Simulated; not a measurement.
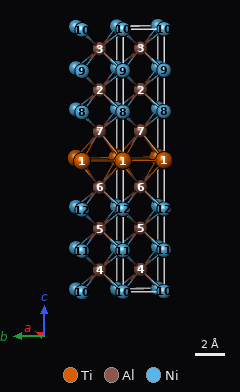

A crystal of TiAl6Ni5 (a generated structure, set up in P4/mmm), before the relaxation. A ball-and-stick model of the cell of the calculation, repeated 1 × 2 × 1 with one cell outlined, seen from a free direction.

Computed with an electronic-structure code, DFT PBE, scalar-relativistic, plane waves, PAW.

The input:
```yaml
crystal:
  lattice:
    - [2.8910914886, 0.0, 0.0]
    - [0.0, 2.8910914886, 0.0]
    - [0.0, 0.0, 18.3609128382]
  atoms:
    - { symbol: Ti, position: [0.0, 0.0, 0.5] }
    - { symbol: Al, position: [0.5, 0.5, 0.7640230164] }
    - { symbol: Al, position: [0.5, 0.5, 0.9213104019] }
    - { symbol: Al, position: [0.5, 0.5, 0.0786895981] }
    - { symbol: Al, position: [0.5, 0.5, 0.2359769836] }
    - { symbol: Al, position: [0.5, 0.5, 0.3933921234] }
    - { symbol: Al, position: [0.5, 0.5, 0.6066078766] }
    - { symbol: Ni, position: [0.0, 0.0, 0.6855821832] }
    - { symbol: Ni, position: [0.0, 0.0, 0.8426208054] }
    - { symbol: Ni, position: [0.0, 0.0, 0.0] }
    - { symbol: Ni, position: [0.0, 0.0, 0.1573791946] }
    - { symbol: Ni, position: [0.0, 0.0, 0.3144178168] }
basis:
  ecutwfc: 420
kpoints:
  mp_grid: { grid: [16, 16, 2] }
hamiltonian:
  xc: pbe
scf:
  occupations: { method: fermi_dirac, width: 0.15 }
output:
  forces: true
  stress: true
  eigenvalues: true
relax:
  adjacent_minimum: "off"
  f_tol: 0.001
  max_steps: 60
  cell: { stress_tol: 0.01 }
```

Run as
```bash
dft run input.yaml --threads 4 --pin off --max-ram 8192MiB --backend cpu --events-out ev --progress --plain --runs-dir out
```

What does the optimiser find from here?

No atom moves by more than 0.005 Å relative to the cell. The drawn cell changes as follows: a = b 2.891 → 2.881 Å (−0.4 %), c 18.361 → 18.521 Å (+0.9 %); the volume changes by +0.2 %. Among the contacts that change: Ti1–Ti1 2.891 → 2.881 Å, Ti1–Al6 2.830 → 2.838 Å. The space group stays P4/mmm (No. 123). After 4 accepted moves (5 points after the start) the energy has fallen by 0.3 meV per atom. Largest force component: 0.015 eV/Å at the start, 0.00061 eV/Å at the end. The pressure goes from 0.20 to 0.00 GPa. The SCF was repeated once at an unchanged geometry on a basis and grid sized afresh for the cell, which shifted the energy by less than 0.05 meV per atom at most.

Final geometry:

```xyz
12
Lattice="2.8808 0.0000 0.0000 0.0000 2.8808 0.0000 0.0000 0.0000 18.5205" Properties=species:S:1:pos:R:3 pbc="T T T"
Ti    0.0000    0.0000    9.2603
Al    1.4404    1.4404   14.1503
Al    1.4404    1.4404   17.0642
Al    1.4404    1.4404    1.4564
Al    1.4404    1.4404    4.3702
Al    1.4404    1.4404    7.2845
Al    1.4404    1.4404   11.2361
Ni    0.0000    0.0000   12.6995
Ni    0.0000    0.0000   15.6078
Ni    0.0000    0.0000   18.5205
Ni    0.0000    0.0000    2.9127
Ni    0.0000    0.0000    5.8211
```

After the run, drawn alike:

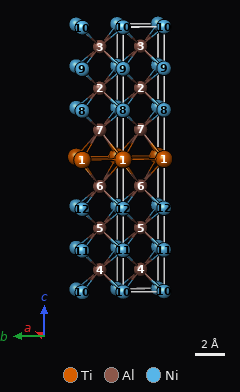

Limits of the set-up: an element that often carries a moment was run without spin polarisation.

The PBE cell relaxation behind this (12 atoms in its input) needed 1.8 min on 4 threads of Intel Xeon at 2.7 GHz, with a peak memory of 1.1 GiB. The host was shared, so the time is rough. The program was a development build.
